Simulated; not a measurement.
# AlH2+ (triplet): trial inputs and their diagnosis at distance Al1–H2 = 1.382 Å

2 inputs are run for AlH2+ (triplet) as typed; the log has to tell whether the result can be used and what must change.

Method: the settings change from run to run; program: unnamed code, Gaussian basis.

19 further runs of the same task are left out: 4 for a known fault of the program, 9 that didn't finish, 6 set aside as unsound or not needed.

### Step 1. What is computed

The geometry derives from a PBE0/def2-TZVP stationary point (not a proven minimum). One bond is set to the value named and the two fragments are kept rigid.

3 atoms, charge 1, spin multiplicity 3.

Atoms are counted from 1 here; the program's logs count them from 0.

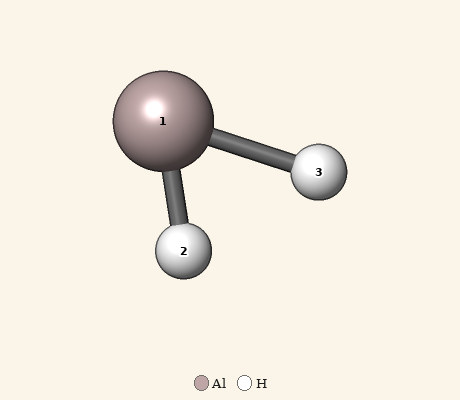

The geometry (aluminium light grey, hydrogen white); atoms are numbered from 1 in the order of the file.

Coordinates:

```
Al    0.00000    0.00618   -0.09201
H     0.00000    0.72805    1.08647
H     0.00000   -0.89340    1.37658
```

### Step 2. Attempt 1

Input file in.yaml:

```yaml
crystal:
  periodic: [false, false, false]
  atoms:
    - {symbol: Al, position_ang: [0.000000, 0.006177, -0.092011]}
    - {symbol: H, position_ang: [0.000000, 0.728051, 1.086471]}
    - {symbol: H, position_ang: [0.000000, -0.893402, 1.376580]}
basis:
  gaussian: {orbitals: 6-31G}
total_charge: 1
magnetization: {spin_polarized: false, initial_magnetization: 2}
correlation: {method: ccsdtqp, electrons: outside_noble_gas, diis_vectors: 12}
output: {forces: true}
```

On the command line:

```sh
dft run in.yaml --threads 1 --pin off --events-out ev --progress --plain --max-ram 2393MiB
```

What it wrote:

```text
Error: YAML parse error: error: line 11 column 23: unknown variant `ccsdtqp`, expected one of mp2, rpa, ccsd, ccsd_t, bccd, bccd_t, ccsdt, ccsdt_q, ccsdt_q_b, ccsdtq, fci, sc_nevpt2, fic_nevpt4_sd, fic_mrcisd_q, fic_mrcisd_q_relaxed
  --> <input>:11:23
   |
 9 | total_charge: 1
10 | magnetization: {spin_polarized: false, initial_magnetization: 2}
11 | correlation: {method: ccsdtqp, electrons: outside_noble_gas, diis_vectors: 12}
   |                       ^ unknown variant `ccsdtqp`, expected one of mp2, rpa, ccsd, ccsd_t, bccd, bccd_t, ccsdt, ccsdt_q, ccsdt_q_b, ccsdtq, fci, sc_nevpt2, fic_nevpt4_sd, fic_mrcisd_q, fic_mrcisd_q_relaxed
12 | output: {forces: true}
   |
```

Wall time 0.03 s (1 thread of Intel Xeon Platinum 8259CL at 2.50GHz, shared host).

**Diagnosis.** The run was refused. The method's name isn't one that the program knows. To mend it, name one from the list in the message.

### Step 3. Attempt 2

Input file in.yaml:

```yaml
crystal:
  periodic: [false, false, false]
  atoms:
    - {symbol: Al, position_ang: [0.000000, 0.006177, -0.092011]}
    - {symbol: H, position_ang: [0.000000, 0.728051, 1.086471]}
    - {symbol: H, position_ang: [0.000000, -0.893402, 1.376580]}
basis:
  gaussian: {orbitals: "6-31++G**"}
total_charge: 1
magnetization: {spin_polarized: false, initial_magnetization: 2}
correlation: {method: sc_nevpt2, electrons: valence}
scf: {omitted_lower_state_checks: [cluster_reference]}
output: {forces: true}
```

Launched as before.

What it wrote:

```text
Error: this correlation method needs an active space: name one as the reference
```

Wall time 0.03 s (1 thread of Intel Xeon Platinum 8259CL at 2.50GHz, shared host).

What is wrong: The run was refused. This method needs an active space and has none. Fix: add an active_space block.

### Step 4. How the runs ended

| attempt | level | ended | cause | time |
| --- | --- | --- | --- | --- |
| 1 | 'ccsdtqp'/6-31G | refused | the method's name isn't one that the program knows | 0.03 s |
| 2 | 'sc_nevpt2'/6-31++G** | refused | this method needs an active space and has none | 0.03 s |

2 refused.
